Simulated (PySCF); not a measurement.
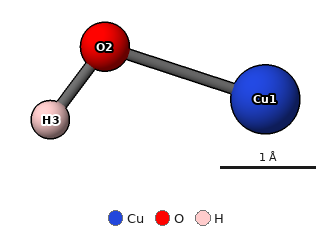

Figure 1. The structure as given in the input (ball-and-stick view, seen on its broad side; atoms are numbered from 1 in the order of the input). Sticks mark near contacts.

Single-point calculation, with input and output: CuHO

The run: single-point calculation of CuHO, SMILES [Cu]O. Method and program: MP2/DZP, RHF (PySCF 2.14.0).

The geometry comes from this level: PBE0-D4/def2-TZVP.

The input (job.py)
```python
# [Cu]O
from pyscf import gto, mp

mol = gto.M(
    atom='''
Cu      -1.152790       0.285260      -0.596950
O        0.412870       0.307820       0.260030
H        0.739920      -0.593080       0.336920
''',
    verbose=4,
    max_memory=1860,
    basis='dzp',
)

mf = mol.RHF()
mf = mf.density_fit(auxbasis='def2-universal-jkfit')
mf.max_cycle = 100
mf.kernel()
if not mf.converged:
    mf = mf.newton().run(mf.mo_coeff, mf.mo_occ)

pt = mp.MP2(mf, frozen=6).run()
energy = pt.e_tot
print(f'total energy: {energy:.8f} hartree')
```

Launch command:
```bash
OMP_NUM_THREADS=1 python job.py
```

What the program printed
```
PySCF version 2.14.0

[INPUT] num. atoms = 3
[INPUT] num. electrons = 38
[INPUT] charge = 0
[INPUT] spin (= nelec alpha-beta = 2S) = 0
[INPUT] symmetry False subgroup None
[INPUT] Mole.unit = angstrom
[INPUT] Symbol           X                Y                Z      unit          X                Y                Z       unit  Magmom
[INPUT]  1 Cu    -1.152790000000   0.285260000000  -0.596950000000 AA   -2.178457379137   0.539063274293  -1.128072010059 Bohr   0.0
[INPUT]  2 O      0.412870000000   0.307820000000   0.260030000000 AA    0.780211225049   0.581695495664   0.491385484171 Bohr   0.0
[INPUT]  3 H      0.739920000000  -0.593080000000   0.336920000000 AA    1.398246154088  -1.120758769957   0.636686525888 Bohr   0.0

nuclear repulsion = 79.8942252942356
number of shells = 27
number of NR pGTOs = 119
number of NR cGTOs = 63
basis = dzp
ecp = {}

******** <class 'pyscf.df.df_jk.DFRHF'> ********
method = DFRHF
initial guess = minao
damping factor = 0
level_shift factor = 0
DIIS = <class 'pyscf.scf.diis.CDIIS'>
diis_start_cycle = 1
diis_space = 8
diis_damp = 0
SCF conv_tol = 1e-09
SCF conv_tol_grad = None
SCF max_cycles = 100
direct_scf = False
Set gradient conv threshold to 3.16228e-05
Initial guess from minao.
******** <class 'pyscf.df.df.DF'> ********
auxbasis = def2-universal-jkfit
init E= -1711.40502018651
  HOMO = -0.309012617883386  LUMO = -0.0506035963456533  gap/eV = 7.03167
cycle= 1 E= -1714.14153433356  delta_E= -2.74  |g|= 1.25  |ddm|= 1.61
  HOMO = -0.211625322387929  LUMO = 0.0196481682440857  gap/eV = 6.29327
cycle= 2 E= -1714.16912233024  delta_E= -0.0276  |g|= 1.05  |ddm|= 1.04
  HOMO = -0.344197590801682  LUMO = 0.0249885812626816  gap/eV = 10.04607
cycle= 3 E= -1714.28123580327  delta_E= -0.112  |g|= 0.173  |ddm|= 0.507
  HOMO = -0.365976616891965  LUMO = 0.0246947999251383  gap/eV = 10.63071
cycle= 4 E= -1714.28366407681  delta_E= -0.00243  |g|= 0.0505  |ddm|= 0.106
  HOMO = -0.355835515285768  LUMO = 0.0264886529629822  gap/eV = 10.40357
cycle= 5 E= -1714.28427870998  delta_E= -0.000615  |g|= 0.0166  |ddm|= 0.0483
  HOMO = -0.357940894342255  LUMO = 0.0273063139716074  gap/eV = 10.48311
cycle= 6 E= -1714.28454134867  delta_E= -0.000263  |g|= 0.00848  |ddm|= 0.0551
  HOMO = -0.358690385505749  LUMO = 0.0274495787450846  gap/eV = 10.50740
cycle= 7 E= -1714.28462773429  delta_E= -8.64e-05  |g|= 0.00325  |ddm|= 0.033
  HOMO = -0.359148735380604  LUMO = 0.0275712902262716  gap/eV = 10.52319
cycle= 8 E= -1714.28465122661  delta_E= -2.35e-05  |g|= 0.000781  |ddm|= 0.0227
  HOMO = -0.359174744594871  LUMO = 0.0275963329044144  gap/eV = 10.52458
cycle= 9 E= -1714.28465226027  delta_E= -1.03e-06  |g|= 0.000246  |ddm|= 0.0044
  HOMO = -0.3591626739875  LUMO = 0.0276127845257164  gap/eV = 10.52470
cycle= 10 E= -1714.28465233312  delta_E= -7.29e-08  |g|= 6.69e-05  |ddm|= 0.00101
  HOMO = -0.359153167406515  LUMO = 0.0276174867422649  gap/eV = 10.52457
cycle= 11 E= -1714.284652338  delta_E= -4.87e-09  |g|= 1.54e-05  |ddm|= 0.000229
  HOMO = -0.359151485554772  LUMO = 0.0276179324524762  gap/eV = 10.52453
cycle= 12 E= -1714.28465233822  delta_E= -2.29e-10  |g|= 5.61e-06  |ddm|= 4.73e-05
  HOMO = -0.359151040495472  LUMO = 0.0276180454914527  gap/eV = 10.52452
```

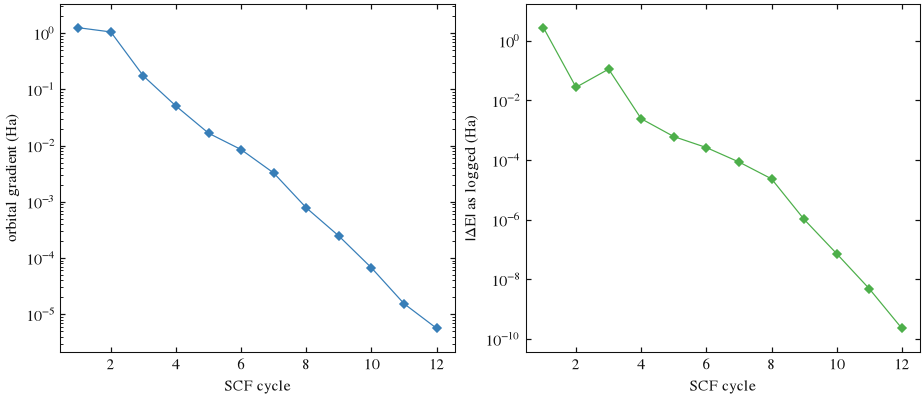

Figure 2. Convergence of the self-consistent field: orbital gradient and size of the energy change against the SCF cycle. The residual falls at every step.

```
Extra cycle  E= -1714.28465233826  delta_E= -3.23e-11  |g|= 3.98e-06  |ddm|= 1.24e-05
converged SCF energy = -1714.28465233826

******** <class 'pyscf.mp.dfmp2.DFRMP2'> ********
nocc = 13, nmo = 57
frozen orbitals 6
E(DFRMP2) = -1715.03365621765  E_corr = -0.749003879390211
E(SCS-DFRMP2) = -1714.96775741275  E_corr = -0.68310507449149
E_corr(same-spin) = -0.248884131665496
E_corr(oppo-spin) = -0.500119747724715
total energy: -1715.03365622 hartree
```

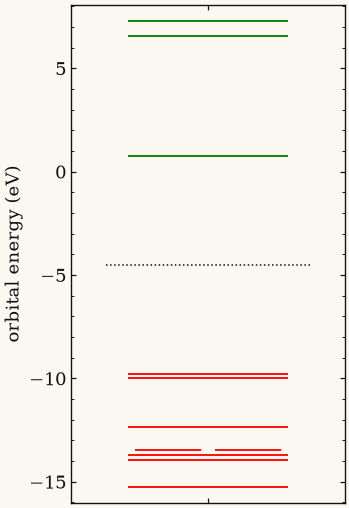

Figure 3. Orbital energies near the frontier (SCF reference); the dotted line parts filled from empty levels, and levels within 0.02 eV of each other stand side by side. Highest filled −9.77 eV, lowest empty 0.75 eV, 10.52 eV apart.

Key numbers

```tsv
quantity	value
outcome	converged
total energy	−1715.033656 hartree
SCF energy	−1714.284652 hartree
correlation energy	−0.749004 hartree
basis functions	63
HOMO of the SCF reference	−9.77 eV
LUMO of the SCF reference	0.75 eV
hardware	1 thread of Intel Xeon @ 2.50GHz (Skylake/Cascade Lake), 189 GiB of memory available, shared host
wall time	2.1 s
peak memory	0.14 GiB
```
